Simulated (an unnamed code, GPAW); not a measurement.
**1T-MnI2 bilayer, AA in an electric field**

Wanted: the out-of-plane polarisability of 1T-MnI2 bilayer, AA.

Main program and level: GPAW 26.7.0 and the unnamed code; unnamed-code plane waves; layer without images along its normal, relaxation of atoms and in-plane cell, with D3(BJ) dispersion, in the first sound run; inputs show where later runs differ.

## (1) The starting structure

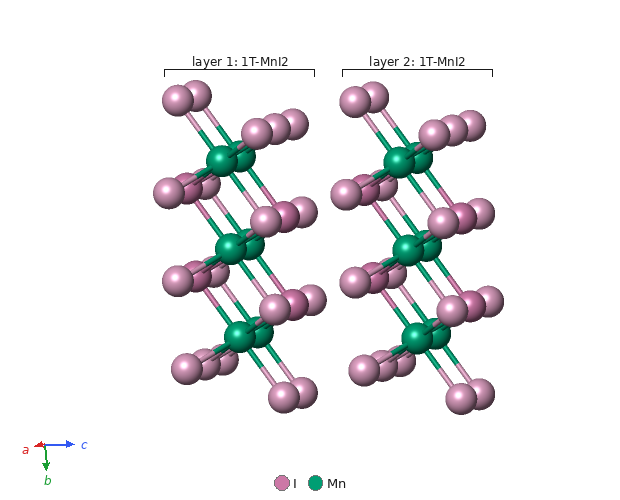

Start, viewed from the side, with the c axis across the page; iodine pink, manganese teal. 1×2×1 cells are drawn. Some periodic images of atoms are drawn too.

The cell holds 6 atoms: 4 I and 2 Mn. Cell: a = 3.798 Å, b = 3.798 Å, c = 25.807 Å, α = 90.0°, β = 90.0°, γ = 120.0°. Regions: layer 1: 1T-MnI2, 3 atoms (2 I and 1 Mn); layer 2: 1T-MnI2, 3 atoms (2 I and 1 Mn). Vacuum lies along c.

## (2) Relaxing the atoms

The atoms are relaxed first, since the surface dipole, and with it the work function, follows the positions of the outer layers.

Input file input.yaml:

```yaml
crystal:
  lattice:
    - [3.798453, 0.0, 0.0]
    - [-1.8992265, 3.2895567931, 0.0]
    - [0.0, 0.0, 25.8068765921]
  atoms:
    - { symbol: I, position: [0.6666666667, 0.3333333333, 0.309994895] }
    - { symbol: Mn, position: [0.0, 0.0, 0.373029224], spin: 4.0 }
    - { symbol: I, position: [0.3333333333, 0.6666666667, 0.4360635529] }
    - { symbol: I, position: [0.6666666667, 0.3333333333, 0.5639364471] }
    - { symbol: Mn, position: [0.0, 0.0, 0.626970776], spin: -4.0 }
    - { symbol: I, position: [0.3333333333, 0.6666666667, 0.690005105] }
  periodic: [true, true, false]
magnetization:
  spin_polarized: true
kpoints:
  mp_grid: { grid: [9, 9, 1] }
hamiltonian:
  xc: pbe
  dispersion: d3bj
scf:
  occupations: { method: fermi_dirac, width: 0.05 }
relax:
  f_tol: 0.01
  max_steps: 90
  cell: {}
```

The run is started by

```console
$ dft run input.yaml --threads 4 --pin off --max-ram 8192MiB --backend cpu --events-out ev --progress --plain --runs-dir out
```

Numbers of over 12 decimals in the logs are rounded to 6 here.

Output:

```text
Warning: crystal.periodic: the lattice vector that does not repeat stood 0.000° off the slab's normal, 25.807 Å along it as the deck builds it. The run solves the slab on a vector along the normal, 43.414 Å long, with every atom where it was (on the deck's vector they left 16.00 Å outside them, and the widest stretch free of ions among them is 3.30 Å). A fractional position that the run reports is one of the run's ce [...]
crystal.periodic: the lattice vector that does not repeat stood 0.000° off the slab's normal, 25.807 Å along it as the deck builds it. The run solves the slab on a vector along the normal, 43.414 Å long, with every atom where it was (on the deck's vector they left 16.00 Å outside them, and the widest stretch free of ions among them is 3.30 Å). A fractional position that the run reports is one of the run's cell, which [...]
Engine: dft, x86_64-unknown-linux-gnu
Pseudopotentials: kind: paw
Pseudopotential: I, paw, valence charge 17, recommended cutoff 420 eV (normal), I.paw
Pseudopotential: Mn, paw, valence charge 15, recommended cutoff 420 eV (normal), Mn.paw
Functional definition: PBE
  parameter kappa = 0.804
  parameter beta = 0.066725
  exchange = pbe_x(kappa = kappa, mu = beta*pi^2/3)
  correlation = pbe_c(beta = beta)
Crystal: 6 atoms, lattice volume = 542.465 Å³
Basis set: ecut = 420 eV, 10621 PW (Γ), exchange–correlation on 54×54×600 points (8 copies of the dense FFT grid, shifted against one another)
Bands: 64, of which v1, the nominal top of the filled ones, is band 49 counted from 1 (48 counted from 0)
Symmetry: 6 space group operations
Space group: P3m1 (ITA 156), of the structure as read, at distance tolerance 8.2e-5 Å
Magnetic group: BNS 164.87 (UNI 1317), of the structure as read, at distance tolerance 8.2e-5 Å
k-points: 12 of 81 (time reversal used)
Non-local potential: I, projectors of the file, l = 0: 2, l = 1: 2, l = 2: 2, l = 3: 2
Non-local potential: Mn, projectors of the file, l = 0: 3, l = 1: 2, l = 2: 3, l = 3: 1
PAW form: soft (Blöchl's): semilocal exchange-correlation on the pseudo side does not see the compensation charge
PAW one-centre angular grid: I, 590 points (default); XC on 64 Gauss nodes
PAW one-centre angular grid: Mn, 590 points (default); XC on 64 Gauss nodes
Initial density: superposition of atomic densities (neutral atoms: chi_scale 0, normalization atom)
Starting moments: Σ|m| = 8 μB on 2 of 6 sites
Starting magnetic order: antiferromagnet; an inversion exchanges its spin sublattices: spin-degenerate at every k-point
Initial wavefunctions: pseudopotential atomic-orbital guess
Functional: x = pbe(κ = 0.804, μ = 0.219515), c = pbe(β = 0.066725)
iter 1 solved again at ethr=1.47e-3 eV; its pass at ethr=3.10e-3 eV (dr2=1.44e0 eV) is discarded
SCF iter   1: F=—  HF=-37851.000927 eV  |F-HF|=—  |Δ(HF+E_count)|=         —  Δρ=1.46e-2 (↑1.46e-2 ↓1.46e-2)  dr2=1.48e0  dr2_m=7.67e-1  M=0.000 μB ∫|m|=9.390 μB  β_m=0.30  ethr=1.47e-3  ⟨swp⟩=4.9  Hψ=12586  notcnv=0  defer=8
Mixer restart at iter 1: flushing history
preconditioner: auto → LDOS  [metal: Δε(μ)=0.120 eV  Ē_g=9.125 eV  σ=0.050 eV  W_gap=0.49  n_scr=94 (ndim 8)  ℏωp=10.3 eV  f_vac=0.687  D(μ)=2.85/eV (n_scr^D=12)]
spin=Collinear: LDOS preconditioning applied to the charge; magnetization (m = ρ↑ − ρ↓) channel mixes plain (no charge-response kernel on spin).
SCF iter   2: F=—  HF=-37851.712125 eV  |F-HF|=—  |Δ(HF+E_count)|=   7.11e-1  Δρ=9.98e-3 (↑9.93e-3 ↓9.98e-3)  dr2=2.93e-1  dr2_m=4.13e-1  M=-0.000 μB ∫|m|=9.563 μB  β_m=0.53  ethr=1.47e-3  ⟨swp⟩=5.1  Hψ=3003  notcnv=0  defer=34
SCF iter   3: F=—  HF=-37852.682769 eV  |F-HF|=—  |Δ(HF+E_count)|=         —  Δρ=3.03e-3 (↑3.03e-3 ↓2.98e-3)  dr2=3.89e-2  dr2_m=3.37e-2  M=-0.000 μB ∫|m|=9.838 μB  β_m=0.53  ethr=2.99e-4  ⟨swp⟩=4.8  Hψ=3920  notcnv=0  defer=154
SCF iter   4: F=—  HF=-37852.722949 eV  |F-HF|=—  |Δ(HF+E_count)|=   4.02e-2  Δρ=1.65e-3 (↑1.63e-3 ↓1.65e-3)  dr2=8.31e-3  dr2_m=1.19e-2  M=-0.000 μB ∫|m|=9.854 μB  β_m=0.68  ethr=3.97e-5  ⟨swp⟩=3.0  Hψ=3432  notcnv=0  defer=164
SCF iter   5: F=—  HF=-37852.741614 eV  |F-HF|=—  |Δ(HF+E_count)|=   1.87e-2  Δρ=5.37e-4 (↑5.37e-4 ↓5.37e-4)  dr2=1.47e-2  dr2_m=2.23e-4  M=0.000 μB ∫|m|=9.859 μB  β_m=0.59  ethr=8.48e-6  ⟨swp⟩=3.3  Hψ=3453  notcnv=0  defer=164
SCF iter   6: F=—  HF=-37852.738735 eV  |F-HF|=—  |Δ(HF+E_count)|=   2.88e-3  Δρ=1.17e-4 (↑1.11e-4 ↓1.17e-4)  dr2=3.03e-5  dr2_m=5.11e-5  M=-0.000 μB ∫|m|=9.866 μB  β_m=0.74  ethr=8.48e-6  ⟨swp⟩=3.0  Hψ=3062  notcnv=0  defer=164
SCF iter   7: F=—  HF=-37852.738907 eV  |F-HF|=—  |Δ(HF+E_count)|=   1.72e-4  Δρ=5.95e-5 (↑5.06e-5 ↓5.95e-5)  dr2=6.95e-5  dr2_m=6.62e-6  M=0.000 μB ∫|m|=9.867 μB  β_m=0.63  ethr=3.09e-8  ⟨swp⟩=4.0  Hψ=3612  notcnv=0  defer=164
SCF iter   8: F=—  HF=-37852.738901 eV  |F-HF|=—  |Δ(HF+E_count)|=   5.22e-6  Δρ=2.67e-5 (↑2.52e-5 ↓2.67e-5)  dr2=3.54e-6  dr2_m=2.50e-6  M=0.000 μB ∫|m|=9.868 μB  β_m=0.63  ethr=3.09e-8  ⟨swp⟩=2.9  Hψ=2770  notcnv=0  defer=164
SCF iter   9: F=—  HF=-37852.738903 eV  |F-HF|=—  |Δ(HF+E_count)|=   1.66e-6  Δρ=7.01e-6 (↑7.01e-6 ↓6.89e-6)  dr2=2.75e-7  dr2_m=1.91e-7  M=-0.000 μB ∫|m|=9.868 μB  β_m=0.74  ethr=3.61e-9  ⟨swp⟩=3.4  Hψ=3411  notcnv=0  defer=164
SCF iter  10: F=-37852.738903 eV  HF=-37852.738903 eV  |F-HF|=3.96e-8  |Δ(HF+E_count)|=   4.84e-7  Δρ=2.31e-6 (↑2.31e-6 ↓1.34e-6)  dr2=3.48e-8  dr2_m=1.07e-8  M=0.000 μB ∫|m|=9.868 μB  ethr=1.02e-10  ⟨swp⟩=4.8  Hψ=7372  notcnv=0
WARN: dispersion: an atom stands within reach of a switch of its C6 between two reference coordination numbers of its element: through that C6 alone, e_disp changes by 0.025 eV or more while the distances to its neighbours run over a stretch of 0.05 Å that contains this geometry (sites counted from 0 in the run's list of atoms or, in a supercell that it derives, in that cell's: here a list of 6) — site 1 (Mn): coordination number 5.776 (about 5.63 to 5.92 with every neighbour 0.05 Å farther or nearer), switch near 5.763 between the references 9.885 (weight 0.70) and 1.641 (weight 0.30), e_disp changing by some 0.18 eV; [rest of the remark cut]
SCF 1 converged in 10 iterations: F = -37852.738903 eV  dr2 = 3.48e-8
  greatest PAW one-centre occupation: 1.004 electrons in one spin orbital (limit 2), on the Mn atom at site 1 (counted from 0), in its partial waves of l = 1
[...]
relax step   7: F+E_penalty+E_count = -37853.69145751 eV  Δ(F+E_penalty+E_count) = -5.703e-5 eV  max|allowed force component| = 3.879e-3 eV/Å  Δτ_max = 0.0037 Å  P = +0.004 N/m  Ω = 623.566 Å³  energy of the carried Pulay correction = -4.808e-3 eV  fix = [c, alpha, beta]  reactions: c +0.000 N/m  (6 SCF iters, dr2 threshold 1.95e-8 eV, accepted)
[...]
relax step   8: F+E_penalty+E_count = -37853.69670864 eV  Δ(F+E_penalty+E_count) = -5.251e-3 eV  max|allowed force component| = 3.841e-3 eV/Å  Δτ_max = 0.0000 Å  P = +0.058 N/m  Ω = 623.566 Å³  fix = [c, alpha, beta]  reactions: c +0.000 N/m  stress off target by 5.78e-2 N/m on what of the cell is left free  SCF on the basis re-selected at this cell (its energy is not comparable with the rows above)  (14 SCF iters)
[...]
relax step   9: F+E_penalty+E_count = -37853.69670157 eV  Δ(F+E_penalty+E_count) = +7.072e-6 eV  max|allowed force component| = 1.703e-3 eV/Å  Δτ_max = 0.0008 Å  P = -0.004 N/m  Ω = 624.363 Å³  energy of the carried Pulay correction = -4.192e-5 eV  fix = [c, alpha, beta]  reactions: c -0.000 N/m  (7 SCF iters, dr2 threshold 2.13e-9 eV, accepted)
iter 1 solved again at ethr=2.15e-6 eV; its pass at ethr=3.10e-3 eV (dr2=2.11e-3 eV) is discarded
SCF iter   1: F=—  HF=-37853.693052 eV  |F-HF|=—  |Δ(HF+E_count)|=         —  Δρ=3.74e-5 (↑3.74e-5 ↓3.74e-5)  dr2=8.32e-7  dr2_m=1.41e-9  M=-0.000 μB ∫|m|=9.958 μB  β_m=0.65  ethr=2.15e-6  ⟨swp⟩=6.1  Hψ=14541  notcnv=0  defer=4
eigensolver tolerance schedule: the retry pair's looser diagonalisation over-reported the residual by 2530.78 of it (diagonalisation noise at an unbounded share of the residual, at the tolerance the schedule requests for it); recorded, not acted on — ethr = c·dr2/N_el stays at c = 1.0e-1
preconditioner: auto → Resta (q_TF=auto, 2.004 Å⁻¹)  ε∞=2.2  [insulator: Δε(μ)=1.019 eV  Ē_g=8.803 eV  σ=0.050 eV  W_gap=1.00  n_scr=104 (ndim 8)  ℏωp=9.6 eV  f_vac=0.685  D(μ)=0.00/eV (n_scr^D=0)  ε∞_Penn≈2.2  vacuum switching on, ρ_ref=5.6e-3 e/Å³]
spin=Collinear: Resta preconditioning applied to the charge; magnetization (m = ρ↑ − ρ↓) channel mixes plain (no charge-response kernel on spin).
SCF iter   2: F=—  HF=-37853.695907 eV  |F-HF|=—  |Δ(HF+E_count)|=   2.85e-3  Δρ=1.33e-5 (↑1.33e-5 ↓1.33e-5)  dr2=2.25e-7  dr2_m=5.74e-10  M=0.000 μB ∫|m|=9.958 μB  β_m=0.56  ethr=8.49e-10  ⟨swp⟩=5.4  Hψ=4746  notcnv=0  defer=8
SCF iter   3: F=—  HF=-37853.696466 eV  |F-HF|=—  |Δ(HF+E_count)|=   5.59e-4  Δρ=6.09e-6 (↑6.09e-6 ↓6.08e-6)  dr2=4.01e-8  dr2_m=4.70e-9  M=0.000 μB ∫|m|=9.958 μB  β_m=0.59  ethr=2.30e-10  ⟨swp⟩=3.1  Hψ=3228  notcnv=0  defer=10
SCF iter   4: F=—  HF=-37853.696718 eV  |F-HF|=—  |Δ(HF+E_count)|=   2.52e-4  Δρ=9.37e-7 (↑9.36e-7 ↓9.37e-7)  dr2=9.05e-10  dr2_m=6.94e-11  M=0.000 μB ∫|m|=9.958 μB  β_m=0.62  ethr=4.09e-11  ⟨swp⟩=4.0  Hψ=3297  notcnv=0  defer=12
SCF iter   5: F=—  HF=-37853.696741 eV  |F-HF|=—  |Δ(HF+E_count)|=   2.21e-5  Δρ=9.18e-8 (↑9.18e-8 ↓8.70e-8)  dr2=2.02e-10  dr2_m=7.62e-12  M=0.000 μB ∫|m|=9.958 μB  β_m=0.66  ethr=1.00e-12  ⟨swp⟩=4.5  Hψ=3868  notcnv=0  defer=22
SCF iter   6: F=—  HF=-37853.696741 eV  |F-HF|=—  |Δ(HF+E_count)|=   1.38e-8  Δρ=3.71e-8 (↑3.71e-8 ↓3.23e-8)  dr2=4.92e-11  dr2_m=2.66e-12  M=0.000 μB ∫|m|=9.958 μB  β_m=0.69  ethr=1.00e-12  ⟨swp⟩=2.0  Hψ=1949  notcnv=0  defer=22
SCF iter   7: F=—  HF=-37853.696741 eV  |F-HF|=—  |Δ(HF+E_count)|=   1.08e-9  Δρ=1.74e-8 (↑1.53e-8 ↓1.74e-8)  dr2=7.64e-12  dr2_m=7.72e-13  M=0.000 μB ∫|m|=9.958 μB  β_m=0.80  ethr=1.00e-12  ⟨swp⟩=1.7  Hψ=1582  notcnv=0  defer=22
iter 8 met the thresholds in force, and the SCF goes on: an eigenvalue changes by 1.30 meV, over its tolerance of 0.05 meV (output.eigenvalues, Limitations)
SCF iter   8: F=-37853.696741 eV  HF=-37853.696741 eV  |F-HF|=9.97e-10  |Δ(HF+E_count)|=   3.67e-9  Δρ=8.23e-9 (↑8.23e-9 ↓4.70e-9)  dr2=1.42e-12  dr2_m=1.41e-13  M=0.000 μB ∫|m|=9.958 μB  β_m=0.82  ethr=1.00e-12  ⟨swp⟩=7.0  Hψ=7519  notcnv=0
SCF iter   9: F=-37853.696741 eV  HF=-37853.696741 eV  |F-HF|=2.11e-10  |Δ(HF+E_count)|=   1.22e-9  Δρ=4.81e-9 (↑2.99e-9 ↓4.81e-9)  dr2=6.59e-13  dr2_m=2.41e-14  M=-0.000 μB ∫|m|=9.958 μB  ethr=1.00e-12  ⟨swp⟩=4.9  Hψ=5824  notcnv=0
SCF 10 converged in 9 iterations: F = -37853.696741 eV  dr2 = 6.59e-13
relax step  10: F+E_penalty+E_count = -37853.69674059 eV  Δ(F+E_penalty+E_count) = -3.903e-5 eV  max|allowed force component| = 1.705e-3 eV/Å  Δτ_max = 0.0000 Å  P = -0.004 N/m  Ω = 624.363 Å³  fix = [c, alpha, beta]  reactions: c -0.000 N/m  stress off target by 3.95e-3 N/m on what of the cell is left free  SCF on the basis re-selected at this cell (its energy is not comparable with the rows above)  (9 SCF iters)
basis re-selected at this cell: Δ(F+E_penalty+E_count) = -3.903e-5 eV, ΔP = -0.000 N/m vs the last step (what re-selecting the basis moved, of the pressure what is left beyond the Pulay correction that the steps carried, after the strain that the cell walked since its last selection, with what the two solves' SCF thresholds leave and, on support functions, any second-order correction that the steps lacked; it is no m [...]
SCF converged after 9 iterations
an eigenvalue changed by more than its tolerance at an iteration that met the thresholds in force, so the SCF went on 1 time: the last check found none over its tolerance
Magnetization: -0.0000 μB (49.0000 up, 49.0000 down)
Absolute magnetization: 9.9584 μB (∫|ρ↑−ρ↓|, with the PAW one-centre terms)
Spin contamination: 5.0139 ħ² per cell (⟨S²⟩ above its minimum at these occupations)
Per-site moments (μB) at R_I (Å): [(0.107420, 1.189034), (4.426633, 1.187708), (0.104866, 1.187708), (-0.104866, 1.187708), (-4.426633, 1.187708), (-0.107420, 1.189034)]
Free energy (F): -37853.696741 eV
Harris-Foulkes:  -37853.696741 eV  (|F-HF|=2.11e-10)
Internal energy: -37853.696734 eV  (E = F + TS)
E sigma→0 (E₀):  -37853.696737 eV
Entropy (-TS):   -0.000006 eV (-0.001 meV/atom)
Fermi energy:    -4.820117 eV
--- Per-component energies (eV) ---
  E_band       = -3386.368256
  E_kinetic    = 1352.800824
  E_local      = -413831.104178  (includes V_loc(G=0)·N_el)
  E_nonlocal   = 144.728200
  E_hartree    = 206015.847490
  E_xc         = -732.366915
  E_vxc        = -795.614693  (∫ρ·V_xc dr)
  E_paw        = -21881.627525  (= ΣΔE_a)
  E_vpaw       = -2288.873519  (= ΣTr[D̂ρ^β])
  E_aug_tail   = -0.000029  (compensation charges beyond the density's cutoff)
  E_ewald      = 191079.866536
  E_disp       = -1.841137  (pairwise vdW)
  E_smearing   = -0.000006  (= −TS)
  E_closure    = 0.000000  (closes the sum)
  Σ components = -37853.696741   (vs F -37853.696741, Δ=0.00e0)
--- Forces (eV/Å), atoms counted from 1 ---
  atom   1  I      0.00000000    -0.00000000     0.00170337
  atom   2  Mn     0.00000000    -0.00000000     0.00018421
  atom   3  I     -0.00000000     0.00000000    -0.00152361
  atom   4  I      0.00000000    -0.00000000     0.00152198
  atom   5  Mn    -0.00000000     0.00000000    -0.00018076
  atom   6  I     -0.00000000     0.00000000    -0.00170521
  max |Σ_I F_I| component: 1.47e-8 eV/Å
--- 2D stress c σ (N/m, compression-positive) ---
       -0.003952       0.000000      -0.000000
       -0.000000      -0.003952      -0.000000
       -0.000000      -0.000000      -0.000000
  P = ½ c Tr σ = -0.0040 N/m
--- Relaxed structure (8 steps of the walk, 8 accepted, 2 SCFs on fresh bases) ---
  F+E_penalty+E_count = -37853.69674059 eV   max|allowed force component| = 1.705e-3 eV/Å   (the final SCF, on the basis selected at the relaxed cell)
  cell:  # Å, volume = 624.3631 Å³
    - [4.075113, 0, 0]
    - [-2.037556, 3.529151, 0]
    - [0, 0, 43.413753]
  atoms:
    - { symbol: I, position: [0.666667, 0.333333, 0.181470] }
    - { symbol: Mn, position: [0, 0, 0.219830] }
    - { symbol: I, position: [0.333333, 0.666667, 0.258061] }
    - { symbol: I, position: [0.666667, 0.333333, 0.336379] }
    - { symbol: Mn, position: [0, 0, 0.374610] }
    - { symbol: I, position: [0.333333, 0.666667, 0.412970] }
```

The job ended after 2.5 min (4 threads of Intel Xeon Platinum 8488C (Sapphire Rapids), shared host; peak memory 1.8 GiB; 9.5 min of CPU time).

Relaxation path:

```csv
step,energy less that of the first step (eV),largest force component (eV/Å),volume (Å³)
1,0.0000,2.9078,542.46
2,-0.6351,0.8595,571.78
3,-0.9398,0.0695,608.71
4,-0.9492,0.0643,619.39
5,-0.9517,0.0410,621.24
6,-0.9525,0.0177,623.47
7,-0.9526,0.0039,623.57
8*,-0.9578,0.0038,623.57
9,-0.9578,0.0017,624.36
10*,-0.9578,0.0017,624.36
```

Relaxation steps marked * repeat the geometry before them on a plane-wave basis chosen anew for their cell, so energy and pressure can jump there.

The run keeps the 6 symmetry operations that it works with, so distortions that break them were not tested.

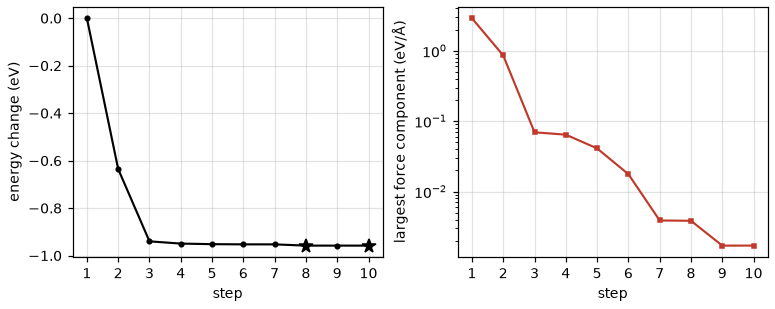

Energy and largest force along the relaxation. Stars mark steps on a basis chosen anew.

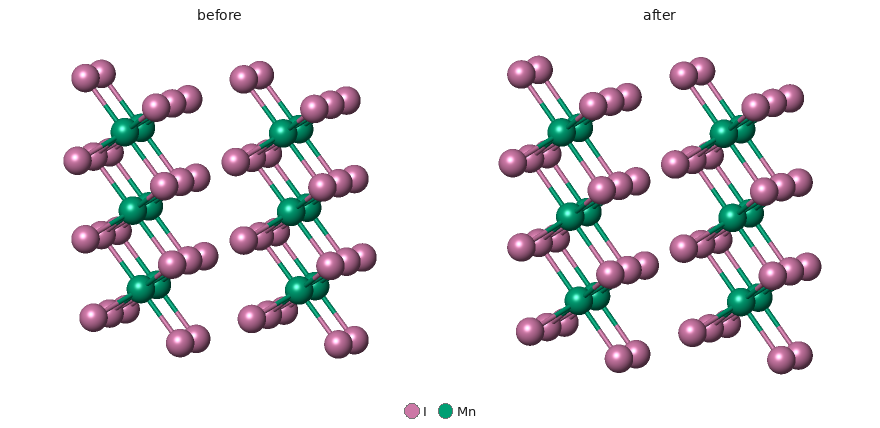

The structure before and after the relaxation, drawn at the same scale.

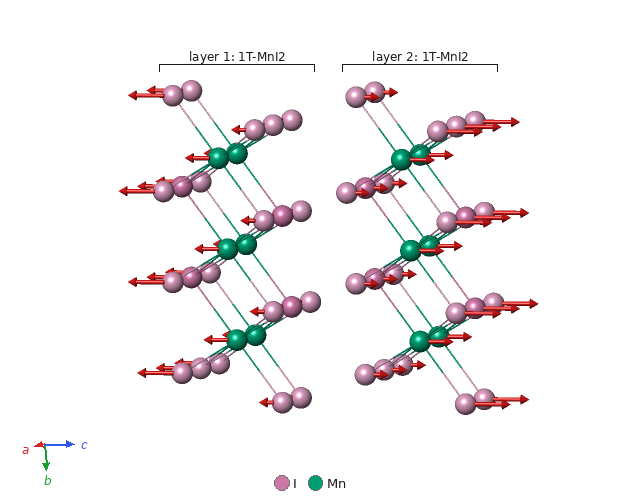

Displacements in the relaxation, exaggerated, measured against the changing cell; the longest in the cell stands for 0.12 Å. 1×2×1 cells are drawn. Some periodic images of atoms are drawn too.

```csv
cell as run,before,after,change
a (Å),3.798,4.075,+7.3 %
b (Å),3.798,4.075,+7.3 %
```

The atoms that moved most (Å, along periodic axes as changes of fractional coordinates times the final cell, across vacuum about the mean position):

```csv
atom,dx,dy,dz,length
I6,0.000,0.000,0.122,0.122
I1,0.000,0.000,-0.122,0.122
Mn2,0.000,0.000,-0.083,0.083
Mn5,0.000,0.000,0.083,0.083
I4,0.000,0.000,0.050,0.050
I3,0.000,0.000,-0.050,0.050
```

Final coordinates:

```xyz
6
Lattice="4.0751 0.0000 0.0000 -2.0376 3.5292 0.0000 0.0000 0.0000 43.4138" Properties=species:S:1:pos:R:3
I     2.0376    1.1764    7.8783
Mn    0.0000    0.0000    9.5436
I     0.0000    2.3528   11.2034
I     2.0376    1.1764   14.6035
Mn    0.0000    0.0000   16.2632
I     0.0000    2.3528   17.9286
```

Numbers from this step:

| Property | Result |
| --- | --- |
| free energy | -37853.6967 eV |
| gap by band count | 1.019 eV |
| absolute magnetization | 9.958 μB |
| site moments | 0.1074, 4.427, 0.1049, -0.1049, -4.427, -0.1074 μB |
| symmetry operations | 6 |

Site moment by atom:

```csv
atom,site moment (μB)
I1,0.11
Mn2,4.43
I3,0.10
I4,-0.10
Mn5,-4.43
I6,-0.11
```

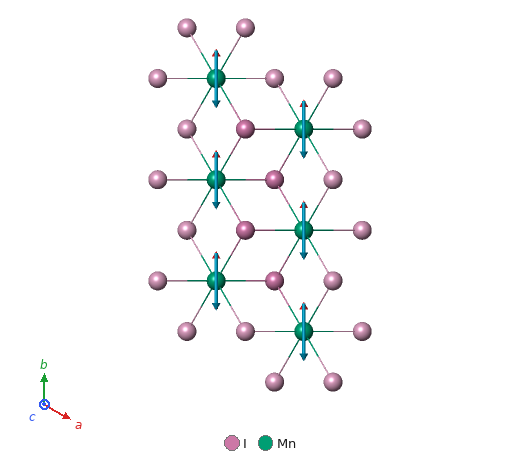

Site moment as arrows, the longest 4.43 μB. Up and down stand for the sign. Arrows give size and sign along the axis of quantisation, drawn up and down the page. The two directions have two colours. 1×2×1 cells are drawn. Some periodic images of atoms are drawn too.

The relaxation lowered the energy of the cell by 0.958 eV.

(Continued in part 2 of 3.)

[Logs are printed without paths, hosts, clocks, repeated set-up lines and the standing remarks that a program may print on its own settings, such as how far it seeks lower states.]

[Hosts, paths, dates, database ids (printed as entryN), source tags and the programs' standing remarks are cut or masked in the printed files.]
